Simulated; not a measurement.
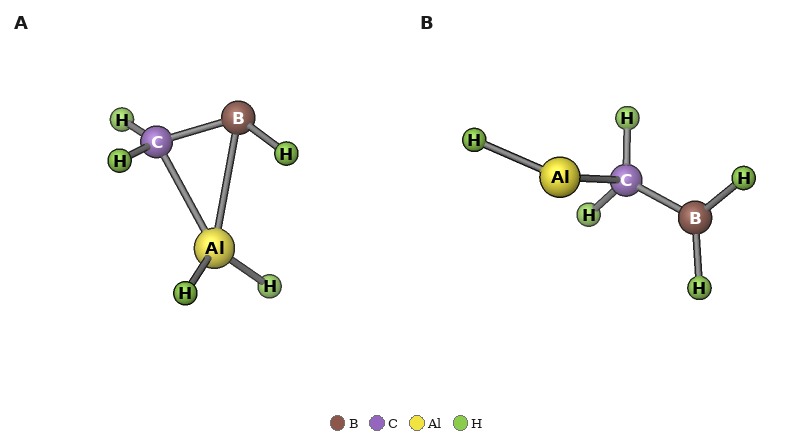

2 stationary structures of one formula. The species is neutral and a spin doublet. Geometries: PBE0-D4/def2-TZVP. Electronic energies: UHF-CCSD(T) (frozen core)/def2-TZVPP, without zero-point energy. No frequency run is at hand to confirm each as a minimum. Each is one conformer, not always the lowest.

### Which is lowest in energy, and by how much?

B is lowest (Cs); A lies 91.3 kJ/mol above it (C1).

Of two timed runs behind this (CCSD(T)/def2-TZVPP; inputs of 8 atoms), the shorter took 1.9 min of wall time and the longer 2.1 min, on 2 threads of Arm Neoverse N1. The hosts were shared with other jobs. The program was a development build.
